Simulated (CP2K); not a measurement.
# UBLYP-D3(BJ)/DZVP-MOLOPT-SR-GTH (core potential) run of C2H6Ga (SMILES C[Ga]C)

Aim: the vertical ionisation energy of C2H6Ga at UBLYP-D3(BJ)/DZVP-MOLOPT-SR-GTH (core potential), from 2 runs. 

The results are computed with CP2K 2026.2.

3 further runs of the same task are left out: 1 that didn't finish, 2 set aside as unsound or not needed.

## (1) Starting point

C2H6Ga: 9 atoms, total charge 0, spin state doublet. As SMILES, `C[Ga]C`. The coordinates come from a PBE0-D4/def2-TZVP relaxation.

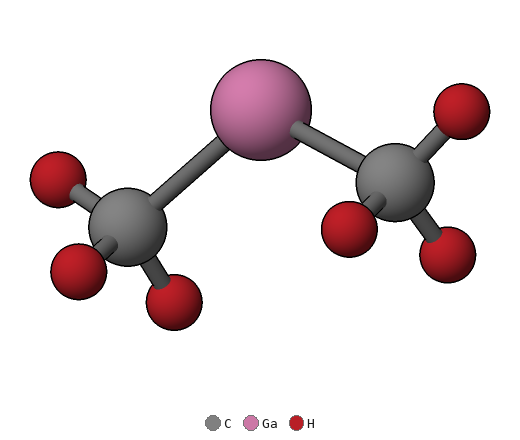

Viewed from a chosen angle; carbon grey, gallium pink, hydrogen red.

## (2) A single-point energy at UBLYP-D3(BJ)/DZVP-MOLOPT-SR-GTH (core potential)

The input, molecule.xyz:

```xyz
9

C     -1.246620     1.163020     0.175280
Ga     0.456630     0.385560     0.873010
C      1.273950    -1.139610    -0.126050
H     -2.014290     0.382510     0.177460
H     -1.092470     1.479700    -0.861100
H     -1.602690     2.011340     0.758180
H      2.201980    -1.496820     0.318200
H      1.469380    -0.822030    -1.155250
H      0.554120    -1.963680    -0.159730
```

The input, qs.inp:

```
&FORCE_EVAL
   METHOD QS
   &DFT
      BASIS_SET_FILE_NAME BASIS_MOLOPT
      POTENTIAL_FILE_NAME GTH_POTENTIALS
      MULTIPLICITY 2
      LSD T
      &QS
         METHOD GPW
         EPS_DEFAULT 1.0E-10
      &END QS
      # plane-wave cutoff in Ry
      &MGRID
         CUTOFF 400
         REL_CUTOFF 50
         NGRIDS 4
      &END MGRID
      # no periodic images
      &POISSON
         PERIODIC NONE
         POISSON_SOLVER MULTIPOLE
      &END POISSON
      &SCF
         SCF_GUESS ATOMIC
         EPS_SCF 1.0E-05
         MAX_SCF 40
         &OT
            MINIMIZER DIIS
            PRECONDITIONER FULL_ALL
         &END OT
         &OUTER_SCF
            EPS_SCF 1.0E-05
            MAX_SCF 2
         &END OUTER_SCF
      &END SCF
      # functional
      &XC
         &XC_FUNCTIONAL BLYP
         &END XC_FUNCTIONAL
         &VDW_POTENTIAL
            POTENTIAL_TYPE PAIR_POTENTIAL
            &PAIR_POTENTIAL
               TYPE DFTD3(BJ)
               PARAMETER_FILE_NAME dftd3.dat
               REFERENCE_FUNCTIONAL BLYP
               R_CUTOFF 15
            &END PAIR_POTENTIAL
         &END VDW_POTENTIAL
      &END XC
      &PRINT
         &MOMENTS
            PERIODIC F
            REFERENCE COM
            MAX_MOMENT 1
         &END MOMENTS
         &MO_CUBES
            NLUMO 2
            NHOMO -1
            WRITE_CUBE F
         &END MO_CUBES
         &HIRSHFELD OFF
         &END HIRSHFELD
      &END PRINT
   &END DFT
   # structure
   &SUBSYS
      # vacuum box
      &CELL
         ABC 11.2 11 9
         PERIODIC NONE
      &END CELL
      &TOPOLOGY
         COORD_FILE_NAME molecule.xyz
         COORD_FILE_FORMAT XYZ
         &CENTER_COORDINATES
         &END CENTER_COORDINATES
      &END TOPOLOGY
      &KIND C
         BASIS_SET DZVP-MOLOPT-SR-GTH-q4
         POTENTIAL GTH-BLYP-q4
      &END KIND
      &KIND Ga
         BASIS_SET DZVP-MOLOPT-SR-GTH-q13
         POTENTIAL GTH-BLYP-q13
      &END KIND
      &KIND H
         BASIS_SET DZVP-MOLOPT-SR-GTH-q1
         POTENTIAL GTH-BLYP-q1
      &END KIND
   &END SUBSYS
&END FORCE_EVAL

&GLOBAL
   PROJECT qs
   RUN_TYPE ENERGY
   PRINT_LEVEL MEDIUM
&END GLOBAL
```

Started as:

```sh
$ OMP_NUM_THREADS=1 cp2k.psmp -i qs.inp > qs.out 2>&1
```

The program printed:

```text
CP2K| version string:                                       CP2K version 2026.2
 CP2K| Input file name                                                    qs.inp

 GLOBAL| Basis set file name                                        BASIS_MOLOPT
 GLOBAL| Potential file name                                      GTH_POTENTIALS
 GLOBAL| Coordinate file name                                       molecule.xyz
 GLOBAL| Method name                                                        CP2K
 GLOBAL| Project name                                                         qs
 GLOBAL| Run type                                                         ENERGY
 GLOBAL| FFT library                                                       FFTW3
 GLOBAL| Diagonalization library                                       ScaLAPACK
 GLOBAL| Global print level                                               MEDIUM
 GLOBAL| Total number of message passing processes                             1
 GLOBAL| Number of threads for this process                                    1
 GLOBAL| CPU model name                                                  UNKNOWN

 CELL| Volume [angstrom^3]:                                          1108.800000
 CELL| Vector a [angstrom]:      11.200     0.000     0.000   |a| =    11.200000
 CELL| Vector b [angstrom]:       0.000    11.000     0.000   |b| =    11.000000
 CELL| Vector c [angstrom]:       0.000     0.000     9.000   |c| =     9.000000
 CELL| Angle (b,c), alpha [degree]:                                    90.000000
 CELL| Angle (a,c), beta  [degree]:                                    90.000000
 CELL| Angle (a,b), gamma [degree]:                                    90.000000
 CELL| Numerically orthorhombic:                                             YES
 CELL| Periodicity                                                          NONE

 GENERATE|  Preliminary Number of Bonds generated:                             0
 GENERATE|  Achieved consistency in connectivity generation.

 PW_GRID| Information for grid number                                          1
 PW_GRID| Cutoff [a.u.]                                                     25.4
 PW_GRID| spherical cutoff:                                                   NO
 PW_GRID|   Bounds   1              0      49                Points:          50
 PW_GRID|   Bounds   2              0      49                Points:          50
 PW_GRID|   Bounds   3              0      49                Points:          50
 PW_GRID| Volume element (a.u.^3)  0.5986E-01     Volume (a.u.^3)      7482.5534
 PW_GRID| Grid span                                                    HALFSPACE

 DFT| Spin unrestricted (spin-polarized) Kohn-Sham calculation               UKS
 DFT| Multiplicity                                                             2
 DFT| Number of spin states                                                    2
 DFT| Charge                                                                   0
 DFT| Self-interaction correction (SIC)                                       NO
 DFT| Cutoffs: density                                              1.000000E-10
 DFT|          gradient                                             1.000000E-10
 DFT|          tau                                                  1.000000E-10
 DFT|          cutoff_smoothing_range                               0.000000E+00
 DFT| XC density smoothing                                                  NONE
 DFT| XC derivatives                                                          PW

 FUNCTIONAL| BECKE88:
 FUNCTIONAL| LYP:

 vdW POTENTIAL|                                                   Pair Potential
 vdW POTENTIAL|          DFT-D3 (Version 3.1)
 vdW POTENTIAL|          Potential Form: S. Grimme et al, JCP 132: 154104 (2010)
 vdW POTENTIAL|          BJ Damping: S. Grimme et al, JCC 32: 1456 (2011)
 vdW POTENTIAL|          Cutoff Radius [Bohr]:                             28.35
 vdW POTENTIAL|          s6 Scaling Factor:                               1.0000
 vdW POTENTIAL|          a1 Damping Factor:                               0.4298
 vdW POTENTIAL|          s8 Scaling Factor:                               2.6996
 vdW POTENTIAL|          a2 Damping Factor:                               4.2359
 vdW POTENTIAL|          Cutoff for CN calculation:                   0.1000E-05

 QS| Method:                                                                 GPW
 QS| Density plane wave grid type                        NON-SPHERICAL FULLSPACE
 QS| Number of grid levels:                                                    4
 QS| Density cutoff [a.u.]:                                                200.0
 QS| Multi grid cutoff [a.u.]: 1) grid level                               200.0
 QS|                           2) grid level                                66.7
 QS|                           3) grid level                                22.2
 QS|                           4) grid level                                 7.4
 QS| Grid level progression factor:                                          3.0
 QS| Relative density cutoff [a.u.]:                                        25.0
 QS| Interaction thresholds: eps_pgf_orb:                                1.0E-05
 QS|                         eps_filter_matrix:                          0.0E+00
 QS|                         eps_core_charge:                            1.0E-12
 QS|                         eps_rho_gspace:                             1.0E-10
 QS|                         eps_rho_rspace:                             1.0E-10
 QS|                         eps_gvg_rspace:                             1.0E-05
[... 167 lines left out ...]
  Step     Update method      Time    Convergence         Total energy    Change
[... 1 line left out ...]
  Decoupling Energy:                                               0.0036734281
[... 1 line left out ...]
  Decoupling Energy:                                               0.0006126392
[... 1 line left out ...]
  Decoupling Energy:                                               0.0001582547
[... 1 line left out ...]
  Decoupling Energy:                                               0.0001663850
[... 1 line left out ...]
  Decoupling Energy:                                               0.0001928284
[... 1 line left out ...]
  Decoupling Energy:                                               0.0001830922
[... 1 line left out ...]
  Decoupling Energy:                                               0.0001256497
[... 1 line left out ...]
  Decoupling Energy:                                               0.0001463333
[... 1 line left out ...]
  Decoupling Energy:                                               0.0001052537
[... 1 line left out ...]
  Decoupling Energy:                                               0.0000984132
[... 1 line left out ...]
  Decoupling Energy:                                               0.0000915789
[... 1 line left out ...]
  Decoupling Energy:                                               0.0000861124
[... 1 line left out ...]
  Decoupling Energy:                                               0.0000845266
[... 1 line left out ...]
  Decoupling Energy:                                               0.0000818440
[... 1 line left out ...]
  Decoupling Energy:                                               0.0000813670
[... 1 line left out ...]
  Decoupling Energy:                                               0.0000810380
[... 1 line left out ...]
  Decoupling Energy:                                               0.0000807326
[... 1 line left out ...]
  Decoupling Energy:                                               0.0000809473
[... 1 line left out ...]
  Decoupling Energy:                                               0.0000808657
[... 1 line left out ...]
  Decoupling Energy:                                               0.0000809656
[... 1 line left out ...]
  Decoupling Energy:                                               0.0000810291
[... 1 line left out ...]
  Decoupling Energy:                                               0.0000810583
[... 1 line left out ...]
  Decoupling Energy:                                               0.0000811326
    23 OT DIIS     0.15E+00    3.4     0.00002041       -89.2268295439 -5.34E-07
  Decoupling Energy:                                               0.0000811639
    24 OT DIIS     0.15E+00    3.4     0.00001501       -89.2268297705 -2.27E-07
  Decoupling Energy:                                               0.0000811942
    25 OT DIIS     0.15E+00    3.4     0.00000697       -89.2268299052 -1.35E-07

  *** SCF run converged in    25 steps ***

  Electronic density on regular grids:        -27.0000000000        0.0000000000
  Core density on regular grids:               26.9999999979       -0.0000000021
  Total charge density on r-space grids:       -0.0000000021
  Total charge density g-space grids:          -0.0000000021

  Overlap energy of the core charge distribution:               0.00000170678821
  Self energy of the core charge distribution:               -132.45873984784495
  Core Hamiltonian energy:                                     40.74852502889655
  Hartree energy:                                              18.19988780845089
  Exchange-correlation energy:                                -15.70515262794989
  Dispersion energy:                                           -0.01135197349543

  Total energy:                                               -89.22682990515464

  outer SCF iter =    1 RMS gradient =   0.70E-05 energy =        -89.2268299052
  outer SCF loop converged in   1 iterations or   25 steps

  Integrated spin density:                                          1.0000000000
  Integrated absolute spin density:                                 1.0557685551
  Ideal and single determinant S**2 :                    0.750000       0.752032

 !-----------------------------------------------------------------------------!
                     Mulliken Population Analysis

 #  Atom  Element  Kind  Atomic population (alpha,beta) Net charge  Spin moment
       1     C        1         2.234043     2.081542    -0.315584     0.152501
       2     Ga       2         6.695081     6.020103     0.284816     0.674978
       3     C        1         2.234186     2.077651    -0.311837     0.156535
[... 5 lines of this table left out ...]
       9     H        3         0.475242     0.468919     0.055839     0.006323
 # Total charge and spin       14.000000    13.000000     0.000000     1.000000

 !-----------------------------------------------------------------------------!

 ELECTRIC/MAGNETIC MOMENTS
  Reference Point [Bohr]             11.00500095     10.85504216      9.91669206
  Charges
    Electronic=    -27.00000000    Core=    27.00000000    Total=     0.00000000
  Dipoles are based on the traditional operator.
  Dipole moment [Debye]
    X= -0.3045643E+00 Y= -0.2574326E+00 Z= -0.4794518E+00  Total=      0.6236225

  Eigenvalues of the occupied subspace spin            1
 ---------------------------------------------
      -0.67838926     -0.67378571     -0.67021549     -0.65914159
      -0.64404654     -0.60469802     -0.58990800     -0.35391047
      -0.34760493     -0.34279569     -0.33880627     -0.33839629
      -0.23048937     -0.13137063
 Fermi Energy [eV] :   -3.574777

  Eigenvalues of the occupied subspace spin            2
 ---------------------------------------------
      -0.67691867     -0.67145936     -0.66803912     -0.65321987
      -0.63368589     -0.59939454     -0.58465545     -0.34805135
      -0.34540056     -0.33660978     -0.33609787     -0.33352460
      -0.21698924
 Fermi Energy [eV] :   -5.904578

  Using OT eigensolver for additional unoccupied orbitals spin            1
  Lowest Eigenvalues of the unoccupied subspace spin            1
 -----------------------------------------------------
 OT| Eigensolver reached convergence in 181 iterations
      -0.05860345      0.06214148

  Using OT eigensolver for additional unoccupied orbitals spin            2
  Lowest Eigenvalues of the unoccupied subspace spin            2
 -----------------------------------------------------
 OT| Eigensolver reached convergence in 95 iterations
      -0.09778992     -0.05069543

 HOMO - LUMO gap [eV] :    1.980096
 HOMO - LUMO gap [eV] :    3.243579

 ENERGY| Total FORCE_EVAL ( QS ) energy [hartree]            -89.226829905154645

 MEMORY| Estimated peak process memory [MiB]                                1149

 -------------------------------------------------------------------------------
 ----                             MULTIGRID INFO                            ----
 -------------------------------------------------------------------------------
 count for grid        1:          15683          cutoff [a.u.]          200.00
 count for grid        2:           6438          cutoff [a.u.]           66.67
 count for grid        3:           5035          cutoff [a.u.]           22.22
 count for grid        4:           1045          cutoff [a.u.]            7.41
 total gridlevel count  :          28201

 -------------------------------------------------------------------------------
 -                                                                             -
 -                                T I M I N G                                  -
 -                                                                             -
 -------------------------------------------------------------------------------
 SUBROUTINE                       CALLS  ASD         SELF TIME        TOTAL TIME
                                MAXIMUM       AVERAGE  MAXIMUM  AVERAGE  MAXIMUM
 CP2K                                 1  1.0    0.130    0.130   86.921   86.921
 qs_energies                          1  2.0    0.000    0.000   86.238   86.238
 scf_env_do_scf                       1  3.0    0.000    0.000   84.096   84.096
 scf_env_do_scf_inner_loop           25  4.0    0.003    0.003   81.118   81.118
 qs_ks_update_qs_env                 26  5.0    0.000    0.000   68.613   68.613
 rebuild_ks_matrix                   25  6.0    0.000    0.000   68.610   68.610
 qs_ks_build_kohn_sham_matrix        25  7.0    0.004    0.004   68.610   68.610
 fft_wrap_pw1pw2                    836 10.4    0.019    0.019   59.275   59.275
 fft_wrap_pw1pw2_200                530 11.9    5.433    5.433   57.774   57.774
 qs_vxc_create                       25  8.0    0.001    0.001   53.178   53.178
 xc_vxc_pw_create                    25  9.0    0.866    0.866   53.177   53.177
 xc_pw_derive                       300 11.0    0.004    0.004   36.076   36.076
 fft3d_s                            837 12.3   28.330   28.330   28.340   28.340
 xc_pw_divergence                    50 10.0    0.002    0.002   27.058   27.058
 xc_rho_set_and_dset_create          25 10.0    2.423    2.423   24.644   24.644
 -------------------------------------------------------------------------------

 -------------------------------------------------------------------------------
```

Wall time 87 s (1 thread of Arm Neoverse V1, shared host); peak memory 1.2 GiB.

(Part 1 of 2 ends here.)
